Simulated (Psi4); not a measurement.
**Run report: LiI, energy and gradient calculation**

- system: LiI (Lithium Iodide)
- method: HF/def2-SVPD, RHF, core potentials def2 (Psi4 1.11)

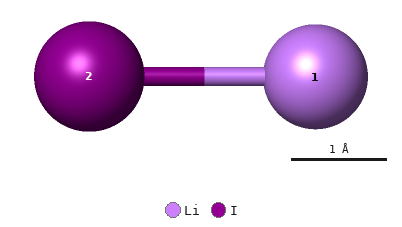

Fig. 1: The input geometry (ball-and-stick view, seen on its broad side; atoms are numbered from 1 in the order of the input). Sticks mark near contacts.

## The input (run.py)
```python
import psi4

psi4.set_memory('1600 MB')
psi4.set_num_threads(1)
psi4.core.set_output_file('output.dat', False)

molecule = psi4.geometry("""
Li     0.000000     0.000000     0.000000
I      0.000000     0.000000     2.391924
units angstrom
symmetry c1
""")

options = {'basis': 'def2-SVPD', 'scf_type': 'df', 'soscf': True}
psi4.set_options(options)

energy_value = psi4.gradient("hf", molecule=molecule)
print('gradient / Eh bohr^-1')
print(energy_value.np.round(6))
```

Launch command:
```bash
python run.py
```

## Log
```
gradient() will perform analytic gradient computation.

   => Loading Basis Set <=

    Name: DEF2-SVPD
    Role: ORBITAL
    Keyword: BASIS

    !!!  WARNING: ECP capability is in beta. Please check occupations closely.  !!!

         ---------------------------------------------------------
                                   SCF
                              RHF Reference
                        1 Threads,   1525 MiB Core
         ---------------------------------------------------------

  ==> Geometry <==

    Molecular point group: c1
    Full point group: C_inf_v

    Geometry (in Angstrom), charge = 0, multiplicity = 1:

       Center              X                  Y                   Z               Mass
    ------------   -----------------  -----------------  -----------------  -----------------
         LI           0.000000000000     0.000000000000    -2.266612713866     7.016003436600
         I            0.000000000000     0.000000000000     0.125311286134   126.904471900000

  Running in c1 symmetry.

  Rotational constants: A = ************  B =      0.44318  C =      0.44318 [cm^-1]
  Rotational constants: A = ************  B =  13286.25885  C =  13286.25885 [MHz]
  Nuclear repulsion =   16.592622006489336

  Charge       = 0
  Multiplicity = 1
  Electrons    = 28
  Nalpha       = 14
  Nbeta        = 14

  ==> Algorithm <==

  SCF Algorithm Type is DF.
  DIIS enabled.
  MOM disabled.
  Fractional occupation disabled.
  Guess Type is SAD.
  Energy threshold   = 1.00e-08
  Density threshold  = 1.00e-08
  Integral threshold = 1.00e-12

  ==> Primary Basis <==

  Basis Set: DEF2-SVPD
    Blend: DEF2-SVPD
    Number of shells: 19
    Number of basis functions: 47
    Number of Cartesian functions: 50
    Spherical Harmonics?: true
    Max angular momentum: 2

  Core potential: DEF2-SVPD
    Number of shells: 4
    Number of ECP primitives: 29
    Number of ECP core electrons: 28
    Max angular momentum: 3

   => Loading Basis Set <=

    Name: (DEF2-SVPD AUX)
    Role: JKFIT
    Keyword: DF_BASIS_SCF

  ==> Integral Setup <==

  DFHelper Memory: AOs need 0.006 GiB; user supplied 1.118 GiB.
  SCF_SUBTYPE=INCORE selected. In-core MEM_DF algorithm will be used.
  Using in-core AOs.

  ==> MemDFJK: Density-Fitted J/K Matrices <==

    J tasked:                   Yes
    K tasked:                   Yes
    wK tasked:                   No
    Memory [MiB]:              1144
    Algorithm:                 Core
    Schwarz Cutoff:           1E-12
    Mask sparsity (%):       0.0000
    Fitting Condition:        1E-10

   => Auxiliary Basis Set <=

  Basis Set: (DEF2-SVPD AUX)
    Blend: DEF2-UNIVERSAL-JKFIT
    Number of shells: 63
    Number of basis functions: 269
    Number of Cartesian functions: 369
    Spherical Harmonics?: true
    Max angular momentum: 5

  Minimum eigenvalue in the overlap matrix is 5.1248150229E-03.
  Reciprocal condition number of the overlap matrix is 1.1815928322E-03.
    Using symmetric orthogonalization.

  ==> Pre-Iterations <==

  SCF Guess: Superposition of Atomic Densities via on-the-fly atomic UHF (no occupation information).

   -------------------------
    Irrep   Nso     Nmo
   -------------------------
     A         47      47
   -------------------------
    Total      47      47
   -------------------------

  ==> Iterations <==

                           Total Energy        Delta E     RMS |[F,P]|

   @DF-RHF iter SAD:  -301.28187490392293   -3.01282e+02   0.00000e+00
   @DF-RHF iter   1:  -303.88160738844533   -2.59973e+00   1.46925e-02 ADIIS/DIIS
   @DF-RHF iter   2:  -304.14583794759608   -2.64231e-01   7.03308e-03 ADIIS/DIIS
   @DF-RHF iter   3:  -304.18203942213734   -3.62015e-02   3.58920e-04 SOSCF, nmicro=5
   @DF-RHF iter   4:  -304.18222186760062   -1.82445e-04   2.35764e-06 SOSCF, nmicro=5
   @DF-RHF iter   5:  -304.18222187518620   -7.58558e-09   2.75776e-08 SOSCF, nmicro=5
   @DF-RHF iter   6:  -304.18222187518671   -5.11591e-13   2.52838e-10 SOSCF, nmicro=conv
  Energy and wave function converged.

  ==> Post-Iterations <==

    Orbital Energies [Eh]
    ---------------------

    Doubly Occupied:

       1A     -7.662377     2A     -5.512552     3A     -5.509924
       4A     -5.509924     5A     -2.508309     6A     -2.206636
       7A     -2.205453     8A     -2.205453     9A     -2.202996
      10A     -2.202996    11A     -0.813581    12A     -0.352389
      13A     -0.319678    14A     -0.319678

    Virtual:

      15A     -0.015745    16A      0.037788    17A      0.037788
      18A      0.056170    19A      0.092316    20A      0.106203
      21A      0.123253    22A      0.123253    23A      0.157119
      24A      0.157119    25A      0.218161    26A      0.237523
      27A      0.237523    28A      0.252017    29A      0.279900
      30A      0.279900    31A      0.314431    32A      0.667450
      33A      0.732631    34A      0.732631    35A      0.742111
      36A      0.742111    37A      0.818217    38A      0.839221
      39A      0.839221    40A      0.856222    41A      0.856222
      42A      0.865089    43A      1.004250    44A     19.431395
      45A     19.431395    46A     19.774693    47A     56.927073

    Final Occupation by Irrep:
              A
    DOCC [    14 ]
    NA   [    14 ]
    NB   [    14 ]

  @DF-RHF Final Energy:  -304.18222187518671

   => Energetics <=

    Nuclear Repulsion Energy =             16.5926220064893357
    One-Electron Energy =                -562.4857938771418731
    Two-Electron Energy =                 241.7109499954657963
    Total Energy =                       -304.1822218751867126

Computation Completed

Properties will be evaluated at   0.000000,   0.000000,   0.000000 [a0]

Properties computed using the SCF density matrix

 Multipole Moments:

 ------------------------------------------------------------------------------------
     Multipole            Electronic (a.u.)      Nuclear  (a.u.)        Total (a.u.)
 ------------------------------------------------------------------------------------

 L = 1.  Multiply by 2.5417464519 to convert [e a0] to [Debye]
 Dipole X            :         -0.0000000            0.0000000           -0.0000000
 Dipole Y            :          0.0000000            0.0000000            0.0000000
 Dipole Z            :          3.8991270           -6.9297315           -3.0306045
 Magnitude           :                                                    3.0306045

 ------------------------------------------------------------------------------------

	total time  =          1 seconds =       0.02 minutes

         ------------------------------------------------------------
                                   SCF GRAD
         ------------------------------------------------------------

  ==> Geometry <==

    Molecular point group: c1
    Full point group: C_inf_v

    Geometry (in Angstrom), charge = 0, multiplicity = 1:

       Center              X                  Y                   Z               Mass
    ------------   -----------------  -----------------  -----------------  -----------------
         LI           0.000000000000     0.000000000000    -2.266612713866     7.016003436600
         I            0.000000000000     0.000000000000     0.125311286134   126.904471900000

  Nuclear repulsion =   16.592622006489336

  ==> Basis Set <==

  Basis Set: DEF2-SVPD
    Blend: DEF2-SVPD
    Number of shells: 19
    Number of basis functions: 47
    Number of Cartesian functions: 50
    Spherical Harmonics?: true
    Max angular momentum: 2

  Core potential: DEF2-SVPD
    Number of shells: 4
    Number of ECP primitives: 29
    Number of ECP core electrons: 28
    Max angular momentum: 3

  ==> DFJKGrad: Density-Fitted SCF Gradients <==

    Gradient:                    1
    J tasked:                  Yes
    K tasked:                  Yes
    wK tasked:                  No
    Integrals threads:           1
    Memory [MiB]:             1144
    Schwarz Cutoff:          1E-12
    Fitting Condition:       1E-10

   => Auxiliary Basis Set <=

  Basis Set: (DEF2-SVPD AUX)
    Blend: DEF2-UNIVERSAL-JKFIT
    Number of shells: 63
    Number of basis functions: 269
    Number of Cartesian functions: 369
    Spherical Harmonics?: true
    Max angular momentum: 5

  -Total Gradient:
     Atom            X                  Y                   Z
    ------   -----------------  -----------------  -----------------
       1       -0.000000000001    -0.000000000000     0.004702778310
       2        0.000000000001     0.000000000000    -0.004702778310

	total time  =          0 seconds =       0.00 minutes
```

## Standard output
```
gradient / Eh bohr^-1
[[-0.       -0.        0.004703]
 [ 0.        0.       -0.004703]]
```

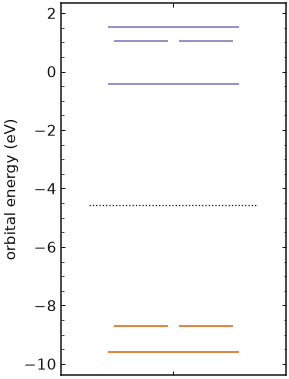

Fig. 2: Orbital energies near the frontier; the dotted line parts filled from empty levels, and levels within 0.02 eV of each other stand side by side. Highest filled −8.70 eV, lowest empty −0.43 eV, 8.27 eV apart.

## Summary

| quantity | value |
| --- | --- |
| outcome | converged |
| total energy | −304.182222 hartree |
| basis functions | 47 |
| largest force | 0.242 eV/Å |
| HOMO | −8.70 eV |
| LUMO | −0.43 eV |
| dipole moment | 7.70 D |
| hardware | 1 thread of Intel Xeon (Granite Rapids), 64 GiB of memory available, shared host |
| wall time | 1.6 s |
| peak memory | 0.21 GiB |
